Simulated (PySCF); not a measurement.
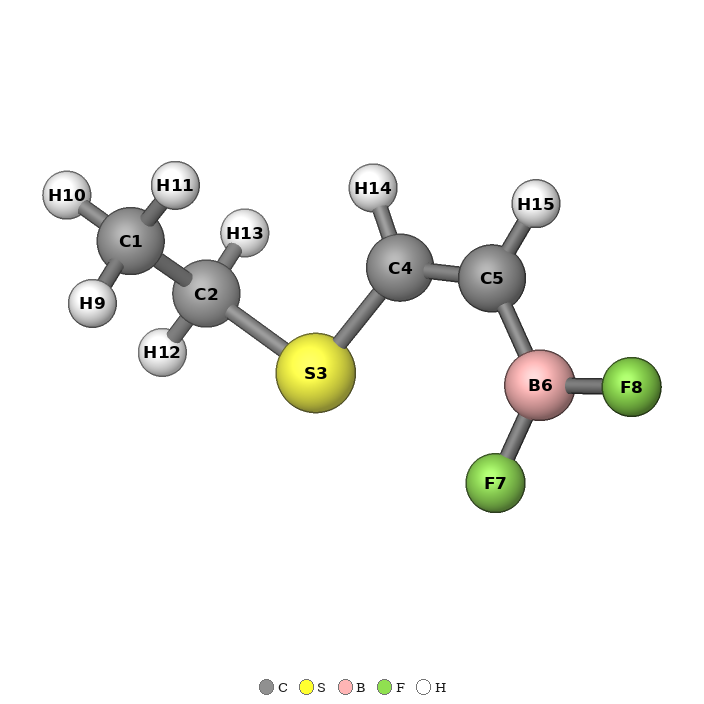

Computed geometry: GFN2-xTB optimisation. No frequency run is at hand to confirm it as a minimum. Method: B3LYP/pcJ-1 indirect spin-spin coupling, non-relativistic, gas phase (PySCF 2.14.0). Isotopes: 11B, 13C, 19F, 1H, 33S.

Give the spin–spin coupling constants of these pairs, with the number of bonds between them: C4/B6, C5/F7, F7/F8, F7/H15, F8/H15.

```tsv
pair	bonds apart	J (Hz)
C4, B6	2	1.4
C5, F7	2	31.5
F7, F8	2	−194.4
F7, H15	3	20.8
F8, H15	3	−4.0
```

Density functionals are unreliable for couplings to fluorine, so those rows may be far off.

The geometry is semi-empirical. Around B such bond lengths and angles can be off by a tenth of an ångström or more and by several degrees, and values that hang on the shape move with them.

The B3LYP/pcJ-1 indirect spin-spin coupling run behind this (15 atoms in its input) needed 3.1 min of wall time on one thread of Arm Neoverse N1, with a peak memory of 1.2 GiB. The host was shared, so the time is rough.
